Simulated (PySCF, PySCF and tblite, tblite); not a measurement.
# C5H8F2: a scan of ring puckering

How do energy and shieldings of C5H8F2 (`FC(F)C1CCC1`) change along ring puckering?

Programs: PySCF 2.14.0 with density-fitted response routines of our own, and tblite 0.8.0. All values are computed, except where a source is named. Atoms count from 0 throughout.

### 1 The molecule as given

15 atoms, charge 0, multiplicity 1; geometry from: force field or distance geometry start.

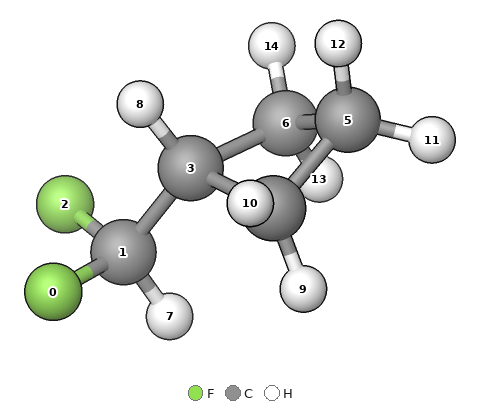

The starting geometry (fluorine green, carbon grey, hydrogen white), atoms numbered.

### 2 GFN2-xTB relaxation, start minimum

What the job is given:

```
{"job": {"xc": "GFN2-xTB", "basis": "xTB", "kind": "relax"}, "charge": 0, "multiplicity": 1}
F     -2.127500    -1.511900     0.771200
C     -1.781600    -0.339100     0.167600
F     -2.545600     0.624300     0.720800
C     -0.336400    -0.045300     0.500900
C      0.726100    -0.949700    -0.171600
C      1.610400     0.308700    -0.280400
C      0.318400     1.145200    -0.236300
H     -1.973300    -0.406100    -0.890900
H     -0.178300     0.001700     1.597800
H      0.420000    -1.348600    -1.149600
H      1.124500    -1.764600     0.428000
H      2.205800     0.399300    -1.188400
H      2.261300     0.460500     0.601300
H     -0.100000     1.348400    -1.225700
H      0.371900     2.085300     0.333500
```

Run with:

```bash
> OMP_NUM_THREADS=1 python ens_run.py task.json out
```

One launch serves the whole session.

What it wrote:

```text
step      E/eV     max force
  0    -659.56424    1.438
  1    -659.62249    0.543
  2    -659.64760    0.340
  3    -659.66023    0.294
  4    -659.66435    0.162
  5    -659.66656    0.130
  6    -659.66821    0.140
  7    -659.66985    0.116
  8    -659.67124    0.125
  9    -659.67268    0.121
 10    -659.67414    0.127
 11    -659.67555    0.117
 12    -659.67693    0.121
 13    -659.67855    0.144
 14    -659.68070    0.176
 15    -659.68352    0.204
 16    -659.68672    0.169
 17    -659.69008    0.143
 18    -659.69354    0.134
 19    -659.69677    0.156
 20    -659.69973    0.155
 21    -659.70257    0.135
 22    -659.70531    0.119
 23    -659.70810    0.156
 24    -659.71076    0.161
 25    -659.71247    0.102
 26    -659.71332    0.071
 27    -659.71373    0.087
 28    -659.71442    0.085
 29    -659.71522    0.079
 30    -659.71661    0.069
 31    -659.71711    0.060
 32    -659.71763    0.055
 33    -659.71810    0.051
 34    -659.71857    0.039
 35    -659.71885    0.037
 36    -659.71906    0.037
 37    -659.71925    0.031
 38    -659.71940    0.037
 39    -659.71954    0.027
 40    -659.71966    0.028
 41    -659.71977    0.025
 42    -659.71983    0.018
 43    -659.71988    0.017
 44    -659.71991    0.016
 45    -659.71994    0.014
 46    -659.71998    0.016
 47    -659.72004    0.024
 48    -659.72010    0.023
 49    -659.72017    0.038
 50    -659.72025    0.026
 51    -659.72035    0.028
 52    -659.72051    0.044
 53    -659.72063    0.022
 54    -659.72089    0.038
 55    -659.71979    0.174
 56    -659.72131    0.032
 57    -659.72153    0.025
 58    -659.72087    0.177
 59    -659.72207    0.023
 60    -659.72237    0.015
 61    -659.71789    0.249
 62    -659.72259    0.015
 63    -659.72273    0.011
 64    -659.72278    0.057
 65    -659.72294    0.010
 66    -659.72297    0.013
 67    -659.72300    0.017
 68    -659.72302    0.015
 69    -659.72307    0.008
 70    -659.72308    0.008
 71    -659.72309    0.007
 72    -659.72310    0.005
 73    -659.72311    0.005
 74    -659.72311    0.004
 75    -659.72312    0.005
 76    -659.72312    0.004
 77    -659.72312    0.005
 78    -659.72313    0.006
 79    -659.72313    0.006
 80    -659.72314    0.006
 81    -659.72314    0.004
 82    -659.72315    0.002
```

The energy fell by 0.159 eV, and the atoms moved 0.60 Å (root mean square).

### 3 Relaxed scan, ring puckering

What the job is given:

```
{"job": {"xc": "GFN2-xTB", "basis": "xTB", "coordinate": [["t", [3, 4, 5, 6], 1]], "kind": "drive"}, "charge": 0, "multiplicity": 1}
F     -2.182609    -1.522898     0.315169
C     -1.666910    -0.327794    -0.071097
F     -2.597804     0.604629     0.256636
C     -0.350560    -0.051911     0.627614
C      0.799982    -0.944980     0.129684
C      1.425389     0.264936    -0.583236
C      0.383208     1.183357     0.075289
H     -1.583797    -0.341918    -1.169093
H     -0.527005    -0.059255     1.704093
H      0.494429    -1.769073    -0.511698
H      1.410516    -1.339536     0.937662
H      1.343349     0.221060    -1.666828
H      2.459156     0.474235    -0.320255
H     -0.203721     1.799145    -0.603084
H      0.791964     1.817991     0.857234
```

What it wrote:

```text
point  coordinate     E/eV
  0      7.900     -659.72299
  1     15.500     -659.71057
  2     22.300     -659.65569
  3     28.400     -659.53394
  4     33.900     -659.33138
```

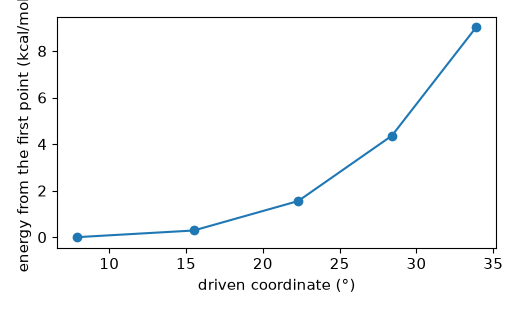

Energy along the scan.

### 4 Relaxed scan, ring puckering

job is that of step 3.

What it wrote:

```text
point  coordinate     E/eV
  0      0.000     -659.72111
  1     -8.000     -659.71913
  2    -15.600     -659.70880
  3    -22.700     -659.66664
  4    -29.000     -659.56750
  5    -34.700     -659.39296
```

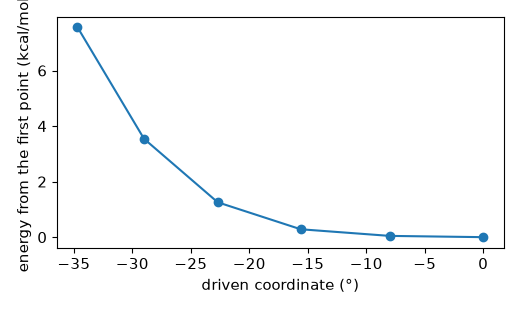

Energy along the scan.

### 5 Shieldings, coordinate held at -34.7: PBE0/pcSseg-1

What the job is given:

```
{"job": {"kind": "nmr", "xc": "PBE0", "basis": "pcSseg-1", "every": 1, "pop": false}, "charge": 0, "multiplicity": 1}
F     -2.128154    -1.505508     0.889278
C     -1.770441    -0.347186     0.274731
F     -2.540348     0.623403     0.832440
C     -0.298044    -0.056320     0.478591
C      0.723685    -0.914406    -0.274554
C      1.628898     0.321044    -0.186729
C      0.335450     1.125882    -0.337869
H     -2.059678    -0.432167    -0.785014
H     -0.084913     0.021872     1.541323
H      0.409879    -1.120732    -1.292398
H      1.057038    -1.835316     0.203365
H      2.391498     0.444395    -0.955464
H      2.073986     0.435374     0.795338
H     -0.028804     1.143859    -1.358488
H      0.284992     2.120858     0.100613
```

What it wrote:

```text
coarse grid: 12568 points
cycle   1  E = -394.3968114436  dE =  9.339e-01  |g| = 6.901e-01  |ddm| = 3.294e+00
cycle   2  E = -394.3293534303  dE =  6.746e-02  |g| = 9.721e-01  |ddm| = 9.754e-01
cycle   3  E = -394.4810154668  dE = -1.517e-01  |g| = 4.755e-02  |ddm| = 5.808e-01
cycle   4  E = -394.4813133553  dE = -2.979e-04  |g| = 2.908e-02  |ddm| = 5.691e-02
cycle   5  E = -394.4815022674  dE = -1.889e-04  |g| = 5.768e-03  |ddm| = 2.852e-02
cycle   6  E = -394.4815092698  dE = -7.002e-06  |g| = 9.474e-04  |ddm| = 5.271e-03
final grid: 122224 points
cycle   7  E = -394.5388904143  dE = -4.784e-05  |g| = 8.978e-03  |ddm| = 2.929e-02
cycle   8  E = -394.5388773715  dE =  1.304e-05  |g| = 1.218e-02  |ddm| = 1.651e-02
cycle   9  E = -394.5389091739  dE = -3.180e-05  |g| = 7.701e-04  |ddm| = 9.300e-03
cycle  10  E = -394.5389092675  dE = -9.357e-08  |g| = 2.604e-04  |ddm| = 7.507e-04
cycle  11  E = -394.5389092774  dE = -9.920e-09  |g| = 6.917e-05  |ddm| = 1.872e-04
cycle  12  E = -394.5389092784  dE = -9.757e-10  |g| = 1.771e-05  |ddm| = 6.342e-05
converged SCF energy = -394.5389092784

GIAO shielding tensors (ppm)
atom      isotropic    diamagn.    paramagn.     s11        s22        s33       span
  0 F      309.073     470.931    -161.858    215.560    336.891    374.767    159.207
  1 C       60.153     239.116    -178.963     44.873     64.422     71.164     26.291
  2 F      308.740     470.967    -162.227    214.018    336.920    375.281    161.262
  3 C      139.570     251.525    -111.955    115.597    133.365    169.747     54.149
  4 C      157.988     248.969     -90.981    142.783    161.926    169.254     26.471
  5 C      162.492     250.622     -88.130    148.474    164.594    174.409     25.935
  6 C      155.505     249.375     -93.870    139.515    160.514    166.485     26.971
  7 H       25.803      28.424      -2.621     24.394     25.153     27.861      3.467
  8 H       29.473      32.033      -2.560     26.193     30.288     31.937      5.744
  9 H       30.320      31.330      -1.010     28.048     28.428     34.484      6.436
 10 H       29.832      30.300      -0.469     25.823     26.285     37.387     11.564
 11 H       30.003      29.827       0.176     25.512     26.478     38.020     12.508
 12 H       30.136      30.904      -0.769     26.453     28.499     35.456      9.003
 13 H       30.296      31.419      -1.123     28.095     28.404     34.387      6.292
 14 H       29.766      30.422      -0.656     25.844     26.267     37.186     11.342
```

Wall time 12 s (1 thread of Arm Neoverse V2, shared host); peak memory 0.73 GiB.

In short: HOMO -8.76 eV, LUMO 1.39 eV; dipole 2.43 D.

### 6 Shieldings, coordinate held at -8: PBE0/pcSseg-1

What the job is given:

```
{"job": {"kind": "nmr", "xc": "PBE0", "basis": "pcSseg-1", "every": 1, "pop": false}, "charge": 0, "multiplicity": 1}
F     -2.188182    -1.519549     0.546923
C     -1.731535    -0.336333     0.061752
F     -2.608006     0.607371     0.492014
C     -0.331237    -0.047156     0.561863
C      0.773879    -0.951485    -0.012155
C      1.555400     0.295923    -0.454294
C      0.355423     1.176384    -0.070556
H     -1.802899    -0.379159    -1.036803
H     -0.355976    -0.021627     1.652130
H      0.428814    -1.566764    -0.840725
H      1.270574    -1.590199     0.713286
H      1.836946     0.322471    -1.503873
H      2.438619     0.485744     0.150431
H     -0.188407     1.570004    -0.926996
H      0.566264     1.993155     0.614612
```

What it wrote:

```text
coarse grid: 12568 points
cycle   1  E = -394.4050174388  dE =  9.017e-01  |g| = 6.928e-01  |ddm| = 3.347e+00
cycle   2  E = -394.3400236102  dE =  6.499e-02  |g| = 9.668e-01  |ddm| = 9.511e-01
cycle   3  E = -394.4902437080  dE = -1.502e-01  |g| = 5.002e-02  |ddm| = 5.590e-01
cycle   4  E = -394.4905785520  dE = -3.348e-04  |g| = 2.981e-02  |ddm| = 5.847e-02
cycle   5  E = -394.4907767098  dE = -1.982e-04  |g| = 5.640e-03  |ddm| = 2.853e-02
cycle   6  E = -394.4907834137  dE = -6.704e-06  |g| = 9.125e-04  |ddm| = 5.244e-03
final grid: 122224 points
cycle   7  E = -394.5470237109  dE = -4.466e-05  |g| = 8.932e-03  |ddm| = 2.935e-02
cycle   8  E = -394.5470112243  dE =  1.249e-05  |g| = 1.199e-02  |ddm| = 1.643e-02
cycle   9  E = -394.5470426237  dE = -3.140e-05  |g| = 8.482e-04  |ddm| = 9.165e-03
cycle  10  E = -394.5470427350  dE = -1.113e-07  |g| = 2.492e-04  |ddm| = 7.592e-04
cycle  11  E = -394.5470427437  dE = -8.767e-09  |g| = 6.760e-05  |ddm| = 1.655e-04
cycle  12  E = -394.5470427447  dE = -9.322e-10  |g| = 1.739e-05  |ddm| = 6.158e-05
converged SCF energy = -394.5470427447

GIAO shielding tensors (ppm)
atom      isotropic    diamagn.    paramagn.     s11        s22        s33       span
  0 F      310.531     471.357    -160.826    224.301    338.364    368.929    144.628
  1 C       58.592     241.233    -182.642     43.929     61.193     70.654     26.725
  2 F      310.521     471.337    -160.817    224.378    338.378    368.806    144.428
  3 C      149.099     250.945    -101.846    133.743    153.682    159.872     26.130
  4 C      165.332     248.625     -83.293    152.336    159.228    184.432     32.096
  5 C      169.952     250.004     -80.052    160.397    165.593    183.866     23.469
  6 C      165.313     248.641     -83.328    152.343    159.218    184.378     32.035
  7 H       25.764      28.983      -3.219     24.786     24.863     27.643      2.857
  8 H       28.967      31.256      -2.289     26.045     28.743     32.112      6.066
  9 H       29.796      30.708      -0.912     26.533     28.649     34.206      7.673
 10 H       29.498      30.172      -0.674     25.914     27.017     35.563      9.649
 11 H       29.853      29.722       0.132     26.449     26.814     36.298      9.849
 12 H       29.670      29.916      -0.246     26.611     26.971     35.427      8.816
 13 H       29.797      30.706      -0.910     26.537     28.647     34.206      7.669
 14 H       29.496      30.165      -0.668     25.912     27.015     35.562      9.650
```

Wall time 12 s (1 thread of Arm Neoverse V2, shared host); peak memory 0.75 GiB.

In short: HOMO -8.86 eV, LUMO 1.27 eV; dipole 2.40 D.

### 7 Shieldings, coordinate held at 22.3: PBE0/pcSseg-1

What the job is given:

```
{"job": {"kind": "nmr", "xc": "PBE0", "basis": "pcSseg-1", "every": 1, "pop": false}, "charge": 0, "multiplicity": 1}
F     -2.147847    -1.525542     0.111495
C     -1.602210    -0.320146    -0.194516
F     -2.567514     0.600833     0.058400
C     -0.374401    -0.056652     0.651960
C      0.839552    -0.909235     0.246580
C      1.272558     0.234808    -0.681955
C      0.430691     1.178338     0.189123
H     -1.411905    -0.309898    -1.278110
H     -0.675346    -0.086683     1.701540
H      0.625791    -1.875726    -0.207411
H      1.525255    -1.043280     1.078010
H      0.880024     0.130543    -1.689708
H      2.339449     0.443041    -0.736352
H     -0.130975     1.963816    -0.313191
H      1.003961     1.606973     1.005648
```

What it wrote:

```text
coarse grid: 12568 points
cycle   1  E = -394.4050745073  dE =  9.205e-01  |g| = 6.896e-01  |ddm| = 3.290e+00
cycle   2  E = -394.3426241940  dE =  6.245e-02  |g| = 9.586e-01  |ddm| = 9.382e-01
cycle   3  E = -394.4894014910  dE = -1.468e-01  |g| = 5.092e-02  |ddm| = 5.499e-01
cycle   4  E = -394.4897341239  dE = -3.326e-04  |g| = 3.152e-02  |ddm| = 6.090e-02
cycle   5  E = -394.4899556502  dE = -2.215e-04  |g| = 5.203e-03  |ddm| = 3.016e-02
cycle   6  E = -394.4899613289  dE = -5.679e-06  |g| = 8.096e-04  |ddm| = 5.152e-03
final grid: 122224 points
cycle   7  E = -394.5461698867  dE = -5.059e-05  |g| = 9.167e-03  |ddm| = 3.273e-02
cycle   8  E = -394.5461560908  dE =  1.380e-05  |g| = 1.246e-02  |ddm| = 1.699e-02
cycle   9  E = -394.5461896039  dE = -3.351e-05  |g| = 8.628e-04  |ddm| = 9.633e-03
cycle  10  E = -394.5461897199  dE = -1.160e-07  |g| = 2.744e-04  |ddm| = 8.308e-04
cycle  11  E = -394.5461897309  dE = -1.101e-08  |g| = 6.797e-05  |ddm| = 1.911e-04
cycle  12  E = -394.5461897319  dE = -9.417e-10  |g| = 1.736e-05  |ddm| = 6.463e-05
converged SCF energy = -394.5461897319

GIAO shielding tensors (ppm)
atom      isotropic    diamagn.    paramagn.     s11        s22        s33       span
  0 F      312.780     471.476    -158.695    217.169    345.197    375.975    158.805
  1 C       62.194     241.927    -179.733     39.776     68.460     78.346     38.571
  2 F      312.636     471.468    -158.831    216.765    345.072    376.072    159.307
  3 C      144.641     250.502    -105.861    139.286    146.326    148.312      9.026
  4 C      162.048     249.089     -87.041    146.411    164.206    175.528     29.118
  5 C      165.127     249.502     -84.375    149.042    167.098    179.241     30.198
  6 C      161.633     249.177     -87.544    145.891    163.598    175.409     29.519
  7 H       25.345      29.081      -3.736     23.663     25.135     27.238      3.575
  8 H       29.346      31.100      -1.754     25.142     28.733     34.163      9.021
  9 H       29.861      30.326      -0.465     25.862     27.604     36.117     10.255
 10 H       29.442      30.725      -1.284     26.497     27.271     34.557      8.060
 11 H       29.673      30.752      -1.080     26.413     28.321     34.285      7.872
 12 H       29.848      29.604       0.244     26.021     26.339     37.184     11.163
 13 H       29.857      30.360      -0.503     25.882     27.602     36.087     10.205
 14 H       29.438      30.743      -1.305     26.501     27.271     34.543      8.042
```

Run time: 12 s. Hardware: 1 thread of Arm Neoverse V2, shared host; peak memory 0.75 GiB.

This run: HOMO -8.99 eV, LUMO 1.33 eV; dipole 2.44 D.

### 8 Shieldings, coordinate held at -22.7: PBE0/pcSseg-1

What the job is given:

```
{"job": {"kind": "nmr", "xc": "PBE0", "basis": "pcSseg-1", "every": 1, "pop": false}, "charge": 0, "multiplicity": 1}
F     -2.162301    -1.514164     0.747419
C     -1.765710    -0.343519     0.184002
F     -2.581649     0.613778     0.696289
C     -0.315155    -0.049200     0.503741
C      0.746108    -0.941376    -0.158849
C      1.619680     0.312253    -0.307446
C      0.336384     1.149468    -0.215855
H     -1.971539    -0.410466    -0.896427
H     -0.194756     0.004293     1.585956
H      0.407836    -1.319902    -1.120801
H      1.138704    -1.763234     0.435386
H      2.203551     0.402476    -1.220519
H      2.266978     0.462731     0.552178
H     -0.110611     1.321194    -1.192236
H      0.382131     2.087129     0.332852
```

What it wrote:

```text
coarse grid: 12568 points
cycle   1  E = -394.4050597392  dE =  9.165e-01  |g| = 6.925e-01  |ddm| = 3.305e+00
cycle   2  E = -394.3382667206  dE =  6.679e-02  |g| = 9.716e-01  |ddm| = 9.727e-01
cycle   3  E = -394.4901527958  dE = -1.519e-01  |g| = 4.875e-02  |ddm| = 5.764e-01
cycle   4  E = -394.4904680356  dE = -3.152e-04  |g| = 2.949e-02  |ddm| = 5.803e-02
cycle   5  E = -394.4906620121  dE = -1.940e-04  |g| = 5.690e-03  |ddm| = 2.870e-02
cycle   6  E = -394.4906688137  dE = -6.802e-06  |g| = 9.333e-04  |ddm| = 5.259e-03
final grid: 122224 points
cycle   7  E = -394.5475898017  dE = -4.648e-05  |g| = 8.720e-03  |ddm| = 2.940e-02
cycle   8  E = -394.5475779443  dE =  1.186e-05  |g| = 1.173e-02  |ddm| = 1.589e-02
cycle   9  E = -394.5476075259  dE = -2.958e-05  |g| = 7.840e-04  |ddm| = 8.946e-03
cycle  10  E = -394.5476076226  dE = -9.664e-08  |g| = 2.499e-04  |ddm| = 7.452e-04
cycle  11  E = -394.5476076317  dE = -9.108e-09  |g| = 6.755e-05  |ddm| = 1.711e-04
cycle  12  E = -394.5476076326  dE = -9.438e-10  |g| = 1.648e-05  |ddm| = 6.305e-05
converged SCF energy = -394.5476076326

GIAO shielding tensors (ppm)
atom      isotropic    diamagn.    paramagn.     s11        s22        s33       span
  0 F      309.681     471.162    -161.481    219.832    336.120    373.090    153.259
  1 C       58.878     240.083    -181.205     44.760     60.845     71.029     26.269
  2 F      309.579     471.156    -161.577    219.727    336.065    372.944    153.217
  3 C      145.198     251.072    -105.874    124.844    145.638    165.112     40.268
  4 C      161.621     248.795     -87.174    147.526    162.800    174.537     27.010
  5 C      166.394     250.455     -84.061    154.924    169.189    175.070     20.146
  6 C      161.240     248.845     -87.605    147.070    162.293    174.358     27.288
  7 H       25.809      28.633      -2.824     24.644     25.117     27.668      3.024
  8 H       29.075      31.534      -2.459     26.360     29.147     31.718      5.359
  9 H       29.985      31.068      -1.082     27.290     28.583     34.083      6.793
 10 H       29.733      30.245      -0.513     25.922     26.668     36.608     10.686
 11 H       30.004      29.696       0.308     25.956     26.715     37.342     11.386
 12 H       29.819      30.530      -0.711     26.887     27.306     35.264      8.377
 13 H       29.982      31.079      -1.097     27.297     28.575     34.073      6.777
 14 H       29.721      30.257      -0.536     25.927     26.662     36.573     10.647
```

It took 12 s on 1 thread of Arm Neoverse V2, shared host; peak memory 0.75 GiB.

In short: HOMO -8.85 eV, LUMO 1.41 eV; dipole 2.41 D.

### 9 Shieldings, coordinate held at 7.9: PBE0/pcSseg-1

What the job is given:

```
{"job": {"kind": "nmr", "xc": "PBE0", "basis": "pcSseg-1", "every": 1, "pop": false}, "charge": 0, "multiplicity": 1}
F     -2.179552    -1.522854     0.311456
C     -1.664386    -0.327575    -0.075259
F     -2.595858     0.604119     0.252990
C     -0.349484    -0.050699     0.625277
C      0.805135    -0.941649     0.133638
C      1.422462     0.265976    -0.589614
C      0.385964     1.185229     0.076496
H     -1.582811    -0.341449    -1.173203
H     -0.530916    -0.057139     1.700921
H      0.505075    -1.773913    -0.499755
H      1.419136    -1.323283     0.945095
H      1.329966     0.218684    -1.671938
H      2.458435     0.477258    -0.337216
H     -0.201348     1.808266    -0.595307
H      0.801391     1.811418     0.861558
```

What it wrote:

```text
coarse grid: 12568 points
cycle   1  E = -394.4052030864  dE =  9.042e-01  |g| = 6.914e-01  |ddm| = 3.340e+00
cycle   2  E = -394.3422226673  dE =  6.298e-02  |g| = 9.608e-01  |ddm| = 9.367e-01
cycle   3  E = -394.4900452283  dE = -1.478e-01  |g| = 5.083e-02  |ddm| = 5.481e-01
cycle   4  E = -394.4903861364  dE = -3.409e-04  |g| = 3.063e-02  |ddm| = 5.935e-02
cycle   5  E = -394.4905954074  dE = -2.093e-04  |g| = 5.425e-03  |ddm| = 2.911e-02
cycle   6  E = -394.4906016018  dE = -6.194e-06  |g| = 8.599e-04  |ddm| = 5.145e-03
final grid: 122224 points
cycle   7  E = -394.5467757975  dE = -4.787e-05  |g| = 8.986e-03  |ddm| = 2.982e-02
cycle   8  E = -394.5467628810  dE =  1.292e-05  |g| = 1.210e-02  |ddm| = 1.656e-02
cycle   9  E = -394.5467950386  dE = -3.216e-05  |g| = 8.476e-04  |ddm| = 9.323e-03
cycle  10  E = -394.5467951483  dE = -1.098e-07  |g| = 2.676e-04  |ddm| = 7.831e-04
cycle  11  E = -394.5467951586  dE = -1.023e-08  |g| = 6.664e-05  |ddm| = 1.741e-04
cycle  12  E = -394.5467951595  dE = -8.986e-10  |g| = 1.723e-05  |ddm| = 6.233e-05
converged SCF energy = -394.5467951595

GIAO shielding tensors (ppm)
atom      isotropic    diamagn.    paramagn.     s11        s22        s33       span
  0 F      312.746     471.422    -158.676    224.172    344.526    369.541    145.369
  1 C       60.052     241.856    -181.804     41.659     68.697     69.799     28.140
  2 F      312.764     471.424    -158.660    224.152    344.507    369.632    145.481
  3 C      148.296     250.735    -102.439    139.225    152.668    152.995     13.769
  4 C      165.570     248.812     -83.242    151.799    160.502    184.408     32.610
  5 C      169.256     249.532     -80.276    157.311    165.537    184.919     27.608
  6 C      165.518     248.839     -83.320    151.710    160.488    184.358     32.648
  7 H       25.588      29.198      -3.610     24.505     24.717     27.543      3.039
  8 H       29.198      31.201      -2.003     25.550     28.852     33.192      7.641
  9 H       29.817      30.424      -0.607     26.216     28.139     35.098      8.882
 10 H       29.333      30.328      -0.995     25.955     27.276     34.767      8.812
 11 H       29.674      30.169      -0.494     26.796     27.111     35.115      8.319
 12 H       29.731      29.538       0.193     26.387     26.572     36.236      9.849
 13 H       29.812      30.419      -0.607     26.206     28.142     35.089      8.883
 14 H       29.331      30.334      -1.003     25.957     27.278     34.759      8.802
```

It took 12 s on 1 thread of Arm Neoverse V2, shared host; peak memory 0.75 GiB.

In short: HOMO -8.89 eV, LUMO 1.25 eV; dipole 2.42 D.

(Continued in part 2 of 4.)
